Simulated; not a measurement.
# Molecular dynamics, with input and output: ZrF$_{4}$ (part 2 of 2)

Continued. System: ZrF$_{4}$, SMILES [F][Zr]([F])([F])[F]. Method: RKS BLYP/def2-SVP. The geometry comes from this level: PBE0-D4/def2-TZVP.

Geometry of the input (Å):
```
F  -0.8992  -0.1438  1.6476
Zr 0.0100  -0.0147  -0.0083
F  1.6339  -0.9838  0.0862
F  -1.0759  -0.7346  -1.3823
F  0.3811  1.8035  -0.3845
```

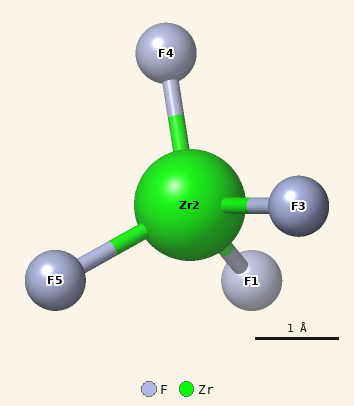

The geometry at step 32 of the log (ball-and-stick view, seen at a tilt; atoms are numbered from 1 in the order of the input).

Trajectory as extended XYZ, continued:
```
5
Properties=species:S:1:pos:R:3:forces:R:3 step=13 time_fs=6.5 energy=-12147.42426 temperature=292.3
F    -0.9059   -0.1538    1.6603   -0.2188  -0.0267   0.3270
Zr   -0.0026   -0.0118   -0.0110    1.3901   0.6596   0.6593
F     1.6515   -1.0013    0.0727   -0.2291   0.1187   0.0014
F    -1.0535   -0.7560   -1.3672   -0.8250  -0.5084  -1.0104
F     0.4081    1.8380   -0.3858   -0.1172  -0.2432   0.0227
5
Properties=species:S:1:pos:R:3:forces:R:3 step=14 time_fs=7.0 energy=-12147.42215 temperature=286.9
F    -0.9066   -0.1546    1.6616   -0.1989  -0.0229   0.2868
Zr   -0.0034   -0.0115   -0.0111    1.4570   0.6888   0.6916
F     1.6529   -1.0027    0.0716   -0.2921   0.1562  -0.0003
F    -1.0524   -0.7581   -1.3669   -0.8290  -0.5085  -1.0135
F     0.4101    1.8408   -0.3860   -0.1370  -0.3136   0.0354
5
Properties=species:S:1:pos:R:3:forces:R:3 step=15 time_fs=7.5 energy=-12147.41993 temperature=281.1
F    -0.9074   -0.1554    1.6631   -0.1784  -0.0190   0.2455
Zr   -0.0041   -0.0111   -0.0112    1.5165   0.7137   0.7198
F     1.6543   -1.0040    0.0706   -0.3531   0.1927  -0.0018
F    -1.0514   -0.7602   -1.3667   -0.8288  -0.5057  -1.0113
F     0.4121    1.8434   -0.3861   -0.1562  -0.3818   0.0478
5
Properties=species:S:1:pos:R:3:forces:R:3 step=16 time_fs=8.0 energy=-12147.41764 temperature=275.2
F    -0.9082   -0.1562    1.6645   -0.1572  -0.0148   0.2035
Zr   -0.0048   -0.0108   -0.0113    1.5684   0.7343   0.7436
F     1.6556   -1.0053    0.0696   -0.4119   0.2281  -0.0030
F    -1.0506   -0.7624   -1.3666   -0.8244  -0.4999  -1.0039
F     0.4141    1.8460   -0.3862   -0.1749  -0.4477   0.0598
5
Properties=species:S:1:pos:R:3:forces:R:3 step=17 time_fs=8.5 energy=-12147.41531 temperature=269.2
F    -0.9091   -0.1570    1.6660   -0.1356  -0.0105   0.1610
Zr   -0.0055   -0.0104   -0.0114    1.6128   0.7505   0.7630
F     1.6569   -1.0066    0.0686   -0.4683   0.2623  -0.0040
F    -1.0499   -0.7646   -1.3666   -0.8159  -0.4912  -0.9913
F     0.4161    1.8486   -0.3863   -0.1930  -0.5111   0.0714
5
Properties=species:S:1:pos:R:3:forces:R:3 step=18 time_fs=9.0 energy=-12147.41296 temperature=263.2
F    -0.9099   -0.1578    1.6675   -0.1135  -0.0059   0.1180
Zr   -0.0061   -0.0100   -0.0114    1.6495   0.7621   0.7777
F     1.6581   -1.0079    0.0675   -0.5222   0.2952  -0.0047
F    -1.0492   -0.7669   -1.3668   -0.8034  -0.4795  -0.9735
F     0.4181    1.8511   -0.3864   -0.2104  -0.5719   0.0825
5
Properties=species:S:1:pos:R:3:forces:R:3 step=19 time_fs=9.5 energy=-12147.41064 temperature=257.2
F    -0.9108   -0.1586    1.6690   -0.0910  -0.0012   0.0748
Zr   -0.0066   -0.0096   -0.0114    1.6786   0.7693   0.7879
F     1.6592   -1.0091    0.0665   -0.5735   0.3268  -0.0051
F    -1.0487   -0.7693   -1.3671   -0.7869  -0.4650  -0.9507
F     0.4200    1.8535   -0.3865   -0.2272  -0.6299   0.0933
5
Properties=species:S:1:pos:R:3:forces:R:3 step=20 time_fs=10.0 energy=-12147.40835 temperature=251.3
F    -0.9117   -0.1594    1.6706   -0.0684   0.0036   0.0315
Zr   -0.0072   -0.0092   -0.0114    1.7003   0.7720   0.7934
F     1.6603   -1.0103    0.0655   -0.6221   0.3571  -0.0053
F    -1.0482   -0.7718   -1.3675   -0.7667  -0.4477  -0.9231
F     0.4219    1.8559   -0.3866   -0.2432  -0.6850   0.1035
5
Properties=species:S:1:pos:R:3:forces:R:3 step=21 time_fs=10.5 energy=-12147.40614 temperature=245.6
F    -0.9126   -0.1602    1.6721   -0.0456   0.0086  -0.0117
Zr   -0.0077   -0.0087   -0.0114    1.7146   0.7703   0.7943
F     1.6612   -1.0115    0.0644   -0.6678   0.3858  -0.0052
F    -1.0479   -0.7742   -1.3680   -0.7428  -0.4276  -0.8907
F     0.4238    1.8582   -0.3866   -0.2584  -0.7372   0.1133
5
Properties=species:S:1:pos:R:3:forces:R:3 step=22 time_fs=11.0 energy=-12147.40400 temperature=240.1
F    -0.9134   -0.1610    1.6736   -0.0227   0.0137  -0.0545
Zr   -0.0081   -0.0082   -0.0114    1.7217   0.7643   0.7908
F     1.6621   -1.0126    0.0634   -0.7107   0.4131  -0.0049
F    -1.0477   -0.7768   -1.3687   -0.7155  -0.4048  -0.8540
F     0.4256    1.8603   -0.3867   -0.2728  -0.7863   0.1226
5
Properties=species:S:1:pos:R:3:forces:R:3 step=23 time_fs=11.5 energy=-12147.40196 temperature=234.8
F    -0.9143   -0.1618    1.6751    0.0001   0.0190  -0.0969
Zr   -0.0085   -0.0078   -0.0113    1.7218   0.7542   0.7829
F     1.6630   -1.0136    0.0624   -0.7506   0.4388  -0.0043
F    -1.0475   -0.7794   -1.3694   -0.6849  -0.3796  -0.8130
F     0.4274    1.8624   -0.3867   -0.2864  -0.8323   0.1314
5
Properties=species:S:1:pos:R:3:forces:R:3 step=24 time_fs=12.0 energy=-12147.40002 temperature=229.9
F    -0.9152   -0.1626    1.6767    0.0229   0.0243  -0.1387
Zr   -0.0088   -0.0072   -0.0112    1.7152   0.7399   0.7707
F     1.6637   -1.0146    0.0613   -0.7875   0.4629  -0.0034
F    -1.0474   -0.7820   -1.3703   -0.6514  -0.3520  -0.7682
F     0.4292    1.8644   -0.3868   -0.2992  -0.8752   0.1397
5
Properties=species:S:1:pos:R:3:forces:R:3 step=25 time_fs=12.5 energy=-12147.39820 temperature=225.2
F    -0.9161   -0.1634    1.6782    0.0454   0.0297  -0.1798
Zr   -0.0091   -0.0067   -0.0111    1.7021   0.7218   0.7546
F     1.6643   -1.0155    0.0603   -0.8213   0.4854  -0.0023
F    -1.0474   -0.7847   -1.3713   -0.6151  -0.3222  -0.7199
F     0.4309    1.8662   -0.3868   -0.3111  -0.9148   0.1474
5
Properties=species:S:1:pos:R:3:forces:R:3 step=26 time_fs=13.0 energy=-12147.39649 temperature=220.8
F    -0.9170   -0.1642    1.6796    0.0677   0.0352  -0.2200
Zr   -0.0094   -0.0061   -0.0110    1.6828   0.7000   0.7347
F     1.6648   -1.0164    0.0593   -0.8520   0.5063  -0.0010
F    -1.0475   -0.7875   -1.3723   -0.5763  -0.2904  -0.6683
F     0.4326    1.8679   -0.3867   -0.3221  -0.9511   0.1546
5
Properties=species:S:1:pos:R:3:forces:R:3 step=27 time_fs=13.5 energy=-12147.39491 temperature=216.7
F    -0.9179   -0.1650    1.6811    0.0896   0.0407  -0.2591
Zr   -0.0096   -0.0056   -0.0109    1.6577   0.6747   0.7112
F     1.6652   -1.0172    0.0582   -0.8796   0.5254   0.0006
F    -1.0477   -0.7902   -1.3734   -0.5354  -0.2567  -0.6139
F     0.4343    1.8696   -0.3867   -0.3323  -0.9841   0.1613
5
Properties=species:S:1:pos:R:3:forces:R:3 step=28 time_fs=14.0 energy=-12147.39344 temperature=213.0
F    -0.9188   -0.1658    1.6825    0.1111   0.0463  -0.2971
Zr   -0.0098   -0.0050   -0.0107    1.6269   0.6461   0.6844
F     1.6655   -1.0180    0.0572   -0.9040   0.5428   0.0024
F    -1.0479   -0.7930   -1.3747   -0.4925  -0.2214  -0.5570
F     0.4359    1.8711   -0.3866   -0.3415  -1.0138   0.1674
5
Properties=species:S:1:pos:R:3:forces:R:3 step=29 time_fs=14.5 energy=-12147.39211 temperature=209.5
F    -0.9196   -0.1666    1.6838    0.1321   0.0518  -0.3339
Zr   -0.0099   -0.0044   -0.0105    1.5909   0.6144   0.6546
F     1.6657   -1.0186    0.0562   -0.9252   0.5585   0.0044
F    -1.0482   -0.7958   -1.3759   -0.4481  -0.1847  -0.4980
F     0.4375    1.8724   -0.3866   -0.3498  -1.0401   0.1729
5
Properties=species:S:1:pos:R:3:forces:R:3 step=30 time_fs=15.0 energy=-12147.39089 temperature=206.4
F    -0.9204   -0.1673    1.6852    0.1526   0.0574  -0.3692
Zr   -0.0100   -0.0038   -0.0103    1.5500   0.5799   0.6221
F     1.6657   -1.0192    0.0551   -0.9432   0.5724   0.0066
F    -1.0486   -0.7987   -1.3773   -0.4023  -0.1467  -0.4373
F     0.4390    1.8736   -0.3865   -0.3572  -1.0630   0.1778
5
Properties=species:S:1:pos:R:3:forces:R:3 step=31 time_fs=15.5 energy=-12147.38979 temperature=203.6
F    -0.9213   -0.1681    1.6865    0.1725   0.0629  -0.4031
Zr   -0.0100   -0.0031   -0.0101    1.5045   0.5428   0.5871
F     1.6657   -1.0197    0.0541   -0.9579   0.5845   0.0091
F    -1.0490   -0.8016   -1.3787   -0.3554  -0.1077  -0.3752
F     0.4405    1.8747   -0.3864   -0.3636  -1.0825   0.1822
5
Properties=species:S:1:pos:R:3:forces:R:3 step=32 time_fs=16.0 energy=-12147.38880 temperature=201.1
F    -0.9221   -0.1689    1.6877    0.1917   0.0684  -0.4355
Zr   -0.0100   -0.0025   -0.0099    1.4546   0.5034   0.5499
F     1.6655   -1.0202    0.0531   -0.9694   0.5948   0.0117
F    -1.0494   -0.8045   -1.3801   -0.3078  -0.0679  -0.3121
F     0.4419    1.8757   -0.3862   -0.3691  -1.0986   0.1859
5
Properties=species:S:1:pos:R:3:forces:R:3 step=33 time_fs=16.5 energy=-12147.38794 temperature=198.9
F    -0.9228   -0.1696    1.6889    0.2101   0.0738  -0.4661
Zr   -0.0100   -0.0018   -0.0096    1.4008   0.4618   0.5109
F     1.6652   -1.0206    0.0520   -0.9775   0.6032   0.0144
F    -1.0499   -0.8074   -1.3816   -0.2598  -0.0276  -0.2483
F     0.4433    1.8765   -0.3860   -0.3737  -1.1112   0.1891
5
Properties=species:S:1:pos:R:3:forces:R:3 step=34 time_fs=17.0 energy=-12147.38718 temperature=197.0
F    -0.9236   -0.1703    1.6900    0.2278   0.0792  -0.4951
Zr   -0.0099   -0.0011   -0.0094    1.3433   0.4183   0.4703
F     1.6647   -1.0209    0.0510   -0.9824   0.6097   0.0174
F    -1.0505   -0.8103   -1.3831   -0.2114   0.0132  -0.1843
F     0.4446    1.8772   -0.3858   -0.3773  -1.1204   0.1916
5
Properties=species:S:1:pos:R:3:forces:R:3 step=35 time_fs=17.5 energy=-12147.38654 temperature=195.4
F    -0.9243   -0.1711    1.6910    0.2447   0.0845  -0.5222
Zr   -0.0098   -0.0004   -0.0091    1.2825   0.3732   0.4284
F     1.6642   -1.0211    0.0500   -0.9840   0.6144   0.0205
F    -1.0510   -0.8131   -1.3847   -0.1632   0.0542  -0.1203
F     0.4459    1.8777   -0.3856   -0.3800  -1.1262   0.1935
5
Properties=species:S:1:pos:R:3:forces:R:3 step=36 time_fs=18.0 energy=-12147.38601 temperature=194.1
F    -0.9250   -0.1718    1.6920    0.2607   0.0897  -0.5474
Zr   -0.0096    0.0003   -0.0088    1.2185   0.3266   0.3855
F     1.6635   -1.0212    0.0490   -0.9823   0.6171   0.0238
F    -1.0516   -0.8160   -1.3862   -0.1151   0.0952  -0.0567
F     0.4471    1.8781   -0.3854   -0.3817  -1.1285   0.1948
5
Properties=species:S:1:pos:R:3:forces:R:3 step=37 time_fs=18.5 energy=-12147.38558 temperature=193.0
F    -0.9256   -0.1725    1.6930    0.2757   0.0947  -0.5707
Zr   -0.0095    0.0010   -0.0085    1.1517   0.2787   0.3418
F     1.6627   -1.0213    0.0479   -0.9774   0.6180   0.0271
F    -1.0522   -0.8189   -1.3878   -0.0676   0.1360   0.0063
F     0.4483    1.8784   -0.3851   -0.3825  -1.1274   0.1955
5
Properties=species:S:1:pos:R:3:forces:R:3 step=38 time_fs=19.0 energy=-12147.38526 temperature=192.2
F    -0.9262   -0.1732    1.6938    0.2898   0.0996  -0.5920
Zr   -0.0093    0.0017   -0.0082    1.0823   0.2299   0.2975
F     1.6618   -1.0213    0.0469   -0.9691   0.6169   0.0306
F    -1.0528   -0.8218   -1.3894   -0.0207   0.1764   0.0684
F     0.4495    1.8785   -0.3848   -0.3823  -1.1228   0.1955
5
Properties=species:S:1:pos:R:3:forces:R:3 step=39 time_fs=19.5 energy=-12147.38504 temperature=191.7
F    -0.9268   -0.1739    1.6946    0.3029   0.1044  -0.6113
Zr   -0.0090    0.0024   -0.0079    1.0105   0.1802   0.2530
F     1.6607   -1.0212    0.0459   -0.9575   0.6138   0.0343
F    -1.0533   -0.8246   -1.3909    0.0252   0.2164   0.1292
F     0.4506    1.8784   -0.3845   -0.3812  -1.1148   0.1949
5
Properties=species:S:1:pos:R:3:forces:R:3 step=40 time_fs=20.0 energy=-12147.38493 temperature=191.5
F    -0.9274   -0.1745    1.6953    0.3150   0.1090  -0.6285
Zr   -0.0088    0.0031   -0.0076    0.9366   0.1299   0.2083
F     1.6595   -1.0210    0.0449   -0.9426   0.6088   0.0380
F    -1.0539   -0.8274   -1.3925    0.0701   0.2557   0.1887
F     0.4516    1.8783   -0.3842   -0.3791  -1.1034   0.1936
5
Properties=species:S:1:pos:R:3:forces:R:3 step=41 time_fs=20.5 energy=-12147.38491 temperature=191.5
F    -0.9279   -0.1752    1.6959    0.3261   0.1135  -0.6435
Zr   -0.0085    0.0039   -0.0073    0.8607   0.0791   0.1637
F     1.6582   -1.0208    0.0439   -0.9244   0.6018   0.0418
F    -1.0545   -0.8302   -1.3940    0.1138   0.2942   0.2465
F     0.4526    1.8780   -0.3838   -0.3761  -1.0885   0.1916
5
Properties=species:S:1:pos:R:3:forces:R:3 step=42 time_fs=21.0 energy=-12147.38498 temperature=191.8
F    -0.9283   -0.1758    1.6964    0.3360   0.1177  -0.6564
Zr   -0.0082    0.0046   -0.0070    0.7831   0.0280   0.1194
F     1.6568   -1.0205    0.0429   -0.9030   0.5928   0.0456
F    -1.0551   -0.8330   -1.3955    0.1561   0.3317   0.3024
F     0.4536    1.8775   -0.3834   -0.3722  -1.0702   0.1890
5
Properties=species:S:1:pos:R:3:forces:R:3 step=43 time_fs=21.5 energy=-12147.38514 temperature=192.2
F    -0.9287   -0.1765    1.6969    0.3448   0.1217  -0.6672
Zr   -0.0078    0.0053   -0.0066    0.7039  -0.0232   0.0755
F     1.6553   -1.0201    0.0419   -0.8783   0.5818   0.0496
F    -1.0556   -0.8357   -1.3969    0.1969   0.3683   0.3564
F     0.4545    1.8769   -0.3830   -0.3674  -1.0486   0.1857
5
Properties=species:S:1:pos:R:3:forces:R:3 step=44 time_fs=22.0 energy=-12147.38539 temperature=192.9
F    -0.9291   -0.1771    1.6972    0.3525   0.1256  -0.6757
Zr   -0.0075    0.0061   -0.0063    0.6233  -0.0744   0.0322
F     1.6537   -1.0196    0.0409   -0.8504   0.5688   0.0536
F    -1.0562   -0.8383   -1.3983    0.2361   0.4036   0.4082
F     0.4553    1.8762   -0.3826   -0.3616  -1.0236   0.1817
5
Properties=species:S:1:pos:R:3:forces:R:3 step=45 time_fs=22.5 energy=-12147.38571 temperature=193.8
F    -0.9294   -0.1777    1.6975    0.3591   0.1292  -0.6820
Zr   -0.0071    0.0068   -0.0060    0.5415  -0.1255  -0.0104
F     1.6519   -1.0190    0.0399   -0.8193   0.5538   0.0576
F    -1.0567   -0.8409   -1.3997    0.2736   0.4378   0.4577
F     0.4561    1.8753   -0.3821   -0.3549  -0.9952   0.1771
5
Properties=species:S:1:pos:R:3:forces:R:3 step=46 time_fs=23.0 energy=-12147.38609 temperature=194.9
F    -0.9297   -0.1783    1.6977    0.3645   0.1325  -0.6861
Zr   -0.0067    0.0075   -0.0056    0.4586  -0.1763  -0.0522
F     1.6501   -1.0184    0.0390   -0.7849   0.5368   0.0617
F    -1.0571   -0.8435   -1.4010    0.3093   0.4705   0.5048
F     0.4569    1.8743   -0.3816   -0.3473  -0.9636   0.1718
5
Properties=species:S:1:pos:R:3:forces:R:3 step=47 time_fs=23.5 energy=-12147.38653 temperature=196.1
F    -0.9300   -0.1788    1.6978    0.3687   0.1356  -0.6879
Zr   -0.0063    0.0083   -0.0053    0.3747  -0.2267  -0.0930
F     1.6481   -1.0177    0.0380   -0.7475   0.5178   0.0658
F    -1.0575   -0.8460   -1.4022    0.3430   0.5019   0.5493
F     0.4576    1.8732   -0.3811   -0.3389  -0.9286   0.1659
5
Properties=species:S:1:pos:R:3:forces:R:3 step=48 time_fs=24.0 energy=-12147.38701 temperature=197.5
F    -0.9301   -0.1794    1.6978    0.3717   0.1385  -0.6875
Zr   -0.0059    0.0090   -0.0050    0.2900  -0.2766  -0.1329
F     1.6461   -1.0170    0.0370   -0.7070   0.4969   0.0699
F    -1.0579   -0.8484   -1.4033    0.3748   0.5318   0.5913
F     0.4583    1.8720   -0.3806   -0.3295  -0.8905   0.1592
5
Properties=species:S:1:pos:R:3:forces:R:3 step=49 time_fs=24.5 energy=-12147.38752 temperature=198.9
F    -0.9303   -0.1799    1.6978    0.3734   0.1410  -0.6849
Zr   -0.0055    0.0097   -0.0047    0.2046  -0.3259  -0.1716
F     1.6439   -1.0162    0.0361   -0.6634   0.4740   0.0740
F    -1.0583   -0.8507   -1.4044    0.4047   0.5601   0.6305
F     0.4590    1.8707   -0.3800   -0.3194  -0.8493   0.1519
5
Properties=species:S:1:pos:R:3:forces:R:3 step=50 time_fs=25.0 energy=-12147.38804 temperature=200.3
F    -0.9304   -0.1804    1.6976    0.3740   0.1434  -0.6800
Zr   -0.0051    0.0104   -0.0043    0.1188  -0.3745  -0.2091
F     1.6417   -1.0153    0.0351   -0.6169   0.4492   0.0781
F    -1.0585   -0.8530   -1.4054    0.4324   0.5869   0.6671
F     0.4596    1.8692   -0.3795   -0.3083  -0.8049   0.1440
```

Key numbers:

- outcome: finished
- mean temperature over the second half: 200 K
- trajectory: 50 steps, 25 fs
- ensemble: nvt_nose_hoover
- temperature in the input: 300 K
- time step: 0.5 fs
- potential energy (last step): −12147.3884 eV
- SCF solution under orbital rotations (last step): stable
- largest force (length of the vector) (last step): 0.988 eV/Å
- dipole moment (last step): 0.48 D
- wall time: 34 s (CPU time 2.1 min)
- peak memory: 0.16 GiB

Remarks:

So short a trajectory is not equilibrated. The mean temperature stays far from the 300 K of the thermostat over the second half: the run isn't equilibrated.

Hardware: 4 threads of Arm Neoverse V2. The host was shared with other jobs. The program was a development build.
